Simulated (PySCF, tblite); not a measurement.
# C₆H₅F₂N: changes of charge, electronic excitations

Wanted: changes of charge, electronic excitations for C₆H₅F₂N (`Nc1ccc(F)cc1F`).

Computed with tblite 0.8.0 and PySCF 2.14.0 and routines of our own; the level stands in each step. Atoms count from 0.

## 1. The starting structure

14 atoms, charge 0, multiplicity 1; geometry from: start built from the parent or by distance geometry.

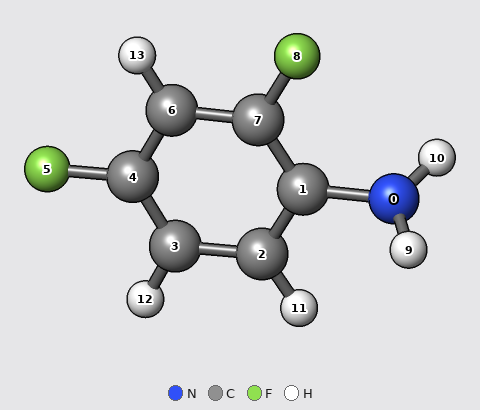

The starting geometry (nitrogen blue, carbon grey, fluorine green, hydrogen white).

## 2. Geometry optimisation with GFN2-xTB

The job: settings as JSON, then the geometry in Å.

```
{"job": {"kind": "relax", "xc": "GFN2-xTB", "basis": "xTB"}, "charge": 0, "multiplicity": 1}
N      2.281200    -0.586400    -0.049200
C      0.860500    -0.217000    -0.042700
C     -0.083000    -1.217700     0.082000
C     -1.449200    -0.890400     0.084100
C     -1.806700     0.422300     0.040100
F     -3.149200     0.742700     0.044600
C     -0.883600     1.457300    -0.081700
C      0.462500     1.098200    -0.087400
F      1.377300     2.094300    -0.192100
H      2.622000    -1.030600     0.846600
H      2.849900    -0.407800    -0.883700
H      0.264600    -2.237200     0.133500
H     -2.157100    -1.711600     0.198800
H     -1.190700     2.482900    -0.137300
```

Started as:

```
> OMP_NUM_THREADS=1 python redox_run.py task.json out
```

The driver reads the jobs from task.json and runs them one after another.

Output:

```text
step      E/eV     max force
  0    -754.99780    3.158
  1    -755.19904    1.318
  2    -755.26344    0.666
  3    -755.28808    0.431
  4    -755.29918    0.389
  5    -755.31280    0.406
  6    -755.32352    0.410
  7    -755.34820    0.523
  8    -755.38431    0.818
  9    -755.42880    1.010
 10    -755.50094    0.810
 11    -755.54862    0.508
 12    -755.57024    0.925
 13    -755.62050    0.621
 14    -755.67360    0.504
 15    -755.70454    0.667
 16    -755.71369    0.390
 17    -755.72206    0.269
 18    -755.73355    0.395
 19    -755.73917    0.332
 20    -755.74376    0.201
 21    -755.74682    0.148
 22    -755.75076    0.136
 23    -755.75417    0.133
 24    -755.75672    0.103
 25    -755.75909    0.245
 26    -755.76132    0.142
 27    -755.76407    0.111
 28    -755.76622    0.093
 29    -755.76754    0.099
 30    -755.76882    0.083
 31    -755.76943    0.065
 32    -755.76992    0.050
 33    -755.77054    0.064
 34    -755.77127    0.058
 35    -755.77177    0.038
 36    -755.77197    0.031
 37    -755.77207    0.026
 38    -755.77217    0.029
 39    -755.77228    0.035
 40    -755.77240    0.029
 41    -755.77254    0.028
 42    -755.77266    0.024
 43    -755.77275    0.017
 44    -755.77279    0.017
 45    -755.77282    0.016
 46    -755.77285    0.013
 47    -755.77288    0.014
 48    -755.77291    0.010
```

Hardware: 1 thread of Arm Neoverse V1, shared host.

Step by step: (not every step is listed)

| step | energy from step 0 (eV) | largest force (eV/Å) |
| --- | --- | --- |
| 0 | 0.0000 | 3.1579 |
| 1 | -0.2012 | 1.3182 |
| 2 | -0.2656 | 0.6658 |
| 3 | -0.2903 | 0.4306 |
| 4 | -0.3014 | 0.3889 |
| 5 | -0.3150 | 0.4062 |
| 6 | -0.3257 | 0.4099 |
| 7 | -0.3504 | 0.5234 |
| 8 | -0.3865 | 0.8178 |
| 11 | -0.5508 | 0.5079 |
| 14 | -0.6758 | 0.5038 |
| 17 | -0.7243 | 0.2689 |
| 20 | -0.7460 | 0.2009 |
| 23 | -0.7564 | 0.1330 |
| 26 | -0.7635 | 0.1420 |
| 29 | -0.7697 | 0.0985 |
| 32 | -0.7721 | 0.0502 |
| 35 | -0.7740 | 0.0381 |
| 38 | -0.7744 | 0.0294 |
| 41 | -0.7747 | 0.0284 |
| 43 | -0.7749 | 0.0171 |
| 44 | -0.7750 | 0.0175 |
| 45 | -0.7750 | 0.0159 |
| 46 | -0.7750 | 0.0132 |
| 47 | -0.7751 | 0.0141 |
| 48 | -0.7751 | 0.0097 |

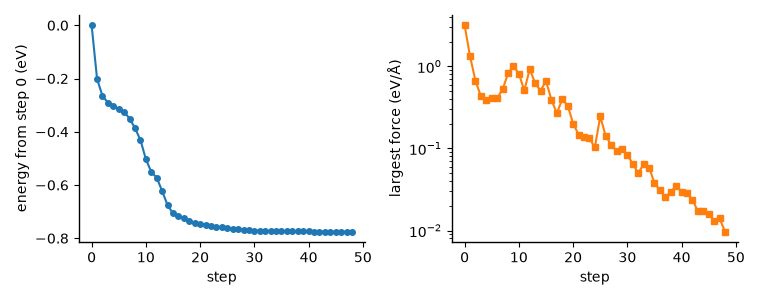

Energy and largest force along the relaxation.

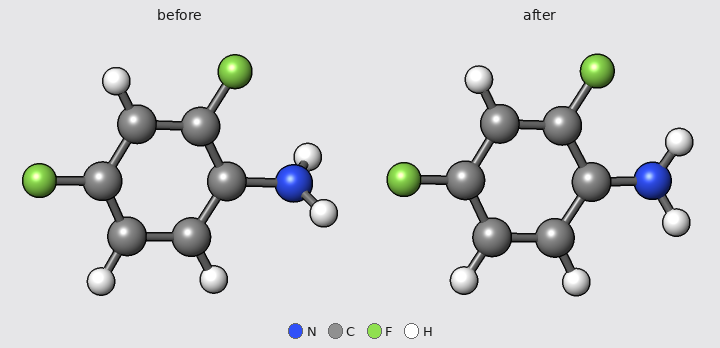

The geometry before (left) and after (right).

Distances of close pairs at the start and the end, largest changes first:

| bond | before (Å) | after (Å) | change (Å) |
| --- | --- | --- | --- |
| N0–C1 | 1.468 | 1.372 | -0.096 |
| N0–H9 | 1.056 | 1.005 | -0.051 |
| C4–F5 | 1.380 | 1.351 | -0.029 |
| C1–C7 | 1.375 | 1.400 | +0.025 |
| C2–C3 | 1.405 | 1.382 | -0.023 |
| C3–C4 | 1.361 | 1.382 | +0.021 |
| N0–H10 | 1.026 | 1.007 | -0.019 |
| C6–C7 | 1.393 | 1.377 | -0.016 |

The next job starts from the end point, and lists it.

## 3. Infrared spectrum with GFN2-xTB

The job: settings as JSON, then the geometry in Å.

```
{"job": {"kind": "ir", "xc": "GFN2-xTB", "basis": "xTB"}, "charge": 0, "multiplicity": 1}
N      2.229010    -0.571443    -0.163834
C      0.898858    -0.256011    -0.046505
C     -0.083388    -1.230593     0.140652
C     -1.424996    -0.901807     0.174446
C     -1.801251     0.419582     0.024111
F     -3.111964     0.744819     0.052615
C     -0.865850     1.424759    -0.150664
C      0.463470     1.067442    -0.183027
F      1.401575     2.035983    -0.339078
H      2.530473    -1.457731     0.202526
H      2.884020     0.187944    -0.073756
H      0.220658    -2.259241     0.258182
H     -2.178536    -1.659260     0.316871
H     -1.163434     2.454611    -0.256871
```

Output:

```text
mode    cm-1     km/mol
  1     135.8      0.22
  2     220.7      3.36
  3     274.8      7.72
  4     312.7      1.49
  5     359.5      2.74
  6     377.3     36.03
  7     413.5      2.89
  8     424.2      4.20
  9     473.0      6.08
 10     488.7    369.59
 11     542.9      4.40
 12     553.7      0.08
 13     649.5      0.09
 14     705.9     16.84
 15     814.3     22.75
 16     820.7     58.37
 17     863.8      8.30
 18     898.6      0.12
 19     960.4     67.71
 20    1020.6     10.63
 21    1098.6     86.01
 22    1148.1     31.15
 23    1197.7     82.17
 24    1238.1     55.31
 25    1335.1     23.18
 26    1354.6      2.31
 27    1434.5      5.68
 28    1476.3     14.15
 29    1520.2    444.52
 30    1577.8     14.82
 31    1619.3     31.26
 32    3096.7     17.26
 33    3118.4     10.35
 34    3129.5      1.49
 35    3471.9     19.77
 36    3530.7      6.36
ZPE 255.152  H(298)-E 277.888  G(298)-E 171.387 kJ/mol  S 357.21 J/(mol K)
```

Which atoms move in the most intense modes:

| cm⁻¹ | km/mol | atoms |
| --- | --- | --- |
| 377 | 36.0 | H9 63 %, H10 20 % |
| 489 | 369.6 | H10 49 %, H9 24 %, N0 20 % |
| 821 | 58.4 | H11 36 %, H12 28 %, C2 11 % |
| 960 | 67.7 | C3 28 %, C6 20 %, F5 12 % |
| 1099 | 86.0 | H13 36 %, C7 19 %, H12 12 % |
| 1198 | 82.2 | C7 29 %, H13 16 % |
| 1238 | 55.3 | H11 38 %, C4 18 %, H12 16 % |
| 1520 | 444.5 | C1 25 %, N0 14 %, C6 13 % |

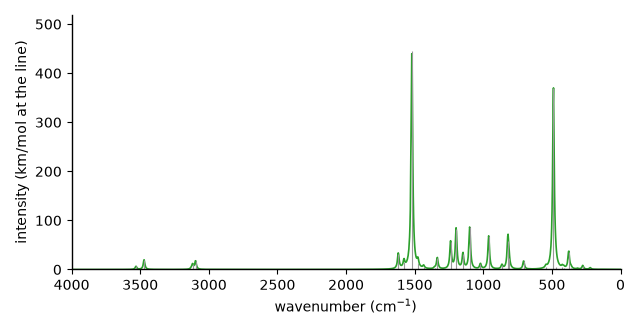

The infrared spectrum from these modes, unscaled. Lines are broadened to a width of 14 cm⁻¹ (Lorentzian).

## 4. Optimising the geometry at PBE0-D3(BJ)/def2-SVP

Settings changed since step 3:

```diff
@@ -1,2 +1,2 @@
-{"job": {"kind": "ir", "xc": "GFN2-xTB", "basis": "xTB"}, "charge": 0, "multiplicity": 1}
+{"job": {"xc": "PBE0", "basis": "def2-SVP", "d3": "d3bj", "grid": 1, "kind": "geom"}, "charge": 0, "multiplicity": 1}
 N      2.229010    -0.571443    -0.163834
```

Output:

```text
step   0  E = -485.21088658  max force = 0.018139
step   1  E = -485.21225167  max force = 0.003532
step   2  E = -485.21230658  max force = 0.001466
step   3  E = -485.21235416  max force = 0.001264
step   4  E = -485.21236651  max force = 0.000783
step   5  E = -485.21234628  max force = 0.000427
step   6  E = -485.21235300  max force = 0.000191
step   7  E = -485.21235451  max force = 0.000133
step   8  E = -485.21235700  max force = 0.000096
step   9  E = -485.21235640  max force = 0.000062
optimisation converged
```

It took 94 s on 1 thread of Arm Neoverse V1, shared host.

The steps of the relaxation:

| step | energy from step 0 (eV) | largest force component (eV/Å) |
| --- | --- | --- |
| 0 | 0.0000 | 0.9327 |
| 1 | -0.0371 | 0.1816 |
| 2 | -0.0386 | 0.0754 |
| 3 | -0.0399 | 0.0650 |
| 4 | -0.0403 | 0.0403 |
| 5 | -0.0397 | 0.0220 |
| 6 | -0.0399 | 0.0098 |
| 7 | -0.0399 | 0.0068 |
| 8 | -0.0400 | 0.0049 |
| 9 | -0.0400 | 0.0032 |

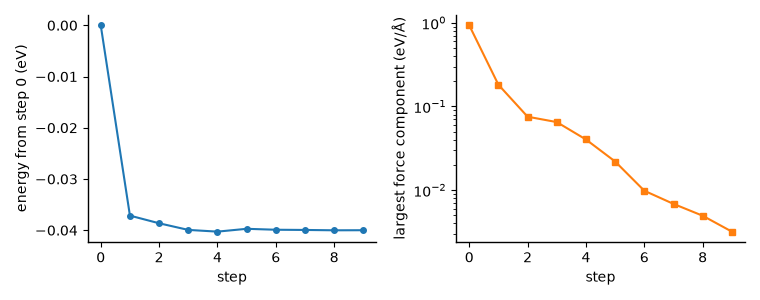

Energy and largest force along the relaxation.

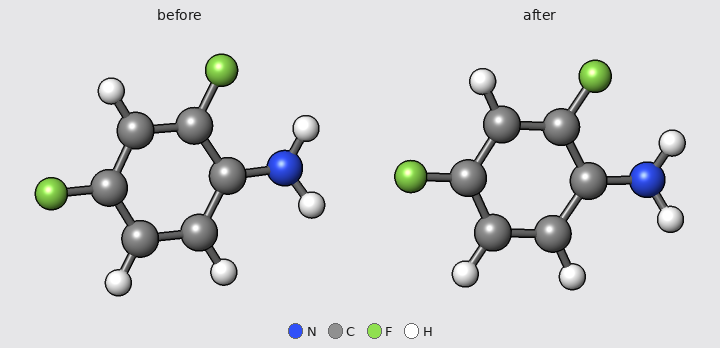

The geometry before (left) and after (right).

Close pairs (by a distance rule), those that changed most:

| bond | before (Å) | after (Å) | change (Å) |
| --- | --- | --- | --- |
| C7–F8 | 1.357 | 1.340 | -0.017 |
| C4–F5 | 1.351 | 1.334 | -0.016 |
| C2–H11 | 1.079 | 1.093 | +0.014 |
| C6–H13 | 1.077 | 1.090 | +0.013 |
| C3–H12 | 1.078 | 1.091 | +0.013 |
| C2–C3 | 1.382 | 1.394 | +0.012 |
| N0–C1 | 1.372 | 1.381 | +0.009 |
| C4–C6 | 1.384 | 1.391 | +0.007 |

The end geometry stands in the next job.

| at the end point | value |
| --- | --- |
| point group (found at 0.08 Å tolerance) | C1 |
| rotational constants (GHz, main isotopes) | 3.128, 1.287, 0.912 |
| dipole moment (D) | 2.71 |

## 5. Harmonic vibrations (C₆H₅F₂N): PBE0-D3(BJ)/def2-SVP

The job: settings as JSON, then the geometry in Å.

```
{"job": {"xc": "PBE0", "basis": "def2-SVP", "d3": "d3bj", "grid": 2, "kind": "hessian"}, "charge": 0, "multiplicity": 1}
N      2.182725    -0.801404    -0.061333
C      0.873809    -0.364011    -0.022871
C     -0.225548    -1.226469     0.081490
C     -1.534439    -0.747481     0.062872
C     -1.758371     0.615249    -0.065186
F     -3.007411     1.084164    -0.083899
C     -0.698203     1.509933    -0.169649
C      0.589828     1.005450    -0.147163
F      1.631664     1.844460    -0.232163
H      2.367391    -1.686209     0.391955
H      2.876833    -0.093305     0.140836
H     -0.046697    -2.300370     0.175213
H     -2.385165    -1.425570     0.145260
H     -0.870207     2.582543    -0.263756
```

Output:

```text
coarse grid: 12856 points
cycle   1  E = -485.0725859423  dE =  1.591e+00  |g| = 6.439e-01  |ddm| = 4.617e+00
cycle   2  E = -485.0246624558  dE =  4.792e-02  |g| = 8.339e-01  |ddm| = 1.447e+00
cycle   3  E = -485.1481084140  dE = -1.234e-01  |g| = 1.020e-01  |ddm| = 8.755e-01
cycle   4  E = -485.1504613070  dE = -2.353e-03  |g| = 3.692e-02  |ddm| = 1.634e-01
cycle   5  E = -485.1507929370  dE = -3.316e-04  |g| = 1.334e-02  |ddm| = 5.414e-02
cycle   6  E = -485.1508385613  dE = -4.562e-05  |g| = 3.199e-03  |ddm| = 1.949e-02
cycle   7  E = -485.1508409914  dE = -2.430e-06  |g| = 1.092e-03  |ddm| = 4.476e-03
final grid: 128312 points
cycle   8  E = -485.2123077705  dE = -2.980e-05  |g| = 8.013e-03  |ddm| = 3.970e-02
cycle   9  E = -485.2122975312  dE =  1.024e-05  |g| = 1.106e-02  |ddm| = 2.009e-02
cycle  10  E = -485.2123224384  dE = -2.491e-05  |g| = 1.120e-03  |ddm| = 1.253e-02
cycle  11  E = -485.2123226850  dE = -2.466e-07  |g| = 1.767e-04  |ddm| = 1.437e-03
cycle  12  E = -485.2123226893  dE = -4.252e-09  |g| = 1.190e-04  |ddm| = 3.358e-04
cycle  13  E = -485.2123226931  dE = -3.805e-09  |g| = 2.148e-05  |ddm| = 1.500e-04
cycle  14  E = -485.2123226932  dE = -1.075e-10  |g| = 8.494e-06  |ddm| = 3.326e-05
cycle  15  E = -485.2123226932  dE = -1.353e-11  |g| = 1.326e-06  |ddm| = 1.019e-05
converged SCF energy = -485.2123226932

mode    cm-1
  1     151.5
  2     241.6
  3     300.0
  4     313.5
  5     340.1
  6     381.1
  7     455.6
  8     460.1
  9     511.9
 10     533.2
 11     589.2
 12     615.5
 13     697.1
 14     743.8
 15     820.2
 16     826.3
 17     871.2
 18     944.6
 19     988.8
 20    1069.4
 21    1139.1
 22    1172.9
 23    1268.9
 24    1301.4
 25    1392.0
 26    1413.7
 27    1511.2
 28    1587.6
 29    1627.4
 30    1686.2
 31    1732.5
 32    3210.6
 33    3241.3
 34    3251.5
 35    3618.5
 36    3732.3
ZPE 267.617  H(298)-E 289.430  G(298)-E 184.555 kJ/mol  S 351.75 J/(mol K)
```

Wall time 9.3 min (1 thread of Arm Neoverse V1, shared host); peak memory 2.2 GiB.

Zero-point energy 267.62 kJ/mol (xTB gave 255.15).

## 6. Single point (C₆H₅F₂N): wB97X-D3(BJ)/ma-def2-TZVP

Geometry: PBE0-D3(BJ)/def2-SVP.

Settings changed since step 5:

```diff
@@ -1,2 +1,2 @@
-{"job": {"xc": "PBE0", "basis": "def2-SVP", "d3": "d3bj", "grid": 2, "kind": "hessian"}, "charge": 0, "multiplicity": 1}
+{"job": {"kind": "sp", "xc": "wB97X", "basis": "ma-def2-TZVP", "d3": "d3bj", "grid": 2}, "charge": 0, "multiplicity": 1}
 N      2.182725    -0.801404    -0.061333
```

Output:

```text
coarse grid: 12856 points
cycle   1  E = -486.3300273169  dE =  2.086e+00  |g| = 7.056e-01  |ddm| = 5.031e+00
cycle   2  E = -486.3483286370  dE = -1.830e-02  |g| = 7.305e-01  |ddm| = 1.756e+00
cycle   3  E = -486.4254349119  dE = -7.711e-02  |g| = 7.293e-02  |ddm| = 6.544e-01
cycle   4  E = -486.4264166542  dE = -9.817e-04  |g| = 2.781e-02  |ddm| = 1.863e-01
cycle   5  E = -486.4265919518  dE = -1.753e-04  |g| = 9.416e-03  |ddm| = 6.498e-02
cycle   6  E = -486.4266123290  dE = -2.038e-05  |g| = 1.684e-03  |ddm| = 2.949e-02
cycle   7  E = -486.4266140564  dE = -1.727e-06  |g| = 1.038e-03  |ddm| = 8.141e-03
final grid: 128312 points
cycle   8  E = -486.4093165712  dE = -8.036e-05  |g| = 6.544e-03  |ddm| = 1.593e-01
cycle   9  E = -486.4093173705  dE = -7.993e-07  |g| = 6.261e-03  |ddm| = 1.590e-02
cycle  10  E = -486.4093222847  dE = -4.914e-06  |g| = 6.480e-04  |ddm| = 5.101e-03
cycle  11  E = -486.4093223701  dE = -8.540e-08  |g| = 2.261e-04  |ddm| = 1.393e-03
cycle  12  E = -486.4093223885  dE = -1.832e-08  |g| = 4.908e-05  |ddm| = 6.236e-04
cycle  13  E = -486.4093223912  dE = -2.716e-09  |g| = 2.812e-05  |ddm| = 5.097e-04
converged SCF energy = -486.4093223912
```

Wall time 34 s (1 thread of Arm Neoverse V1, shared host); peak memory 1.5 GiB.

(Continued in part 2 of 3.)
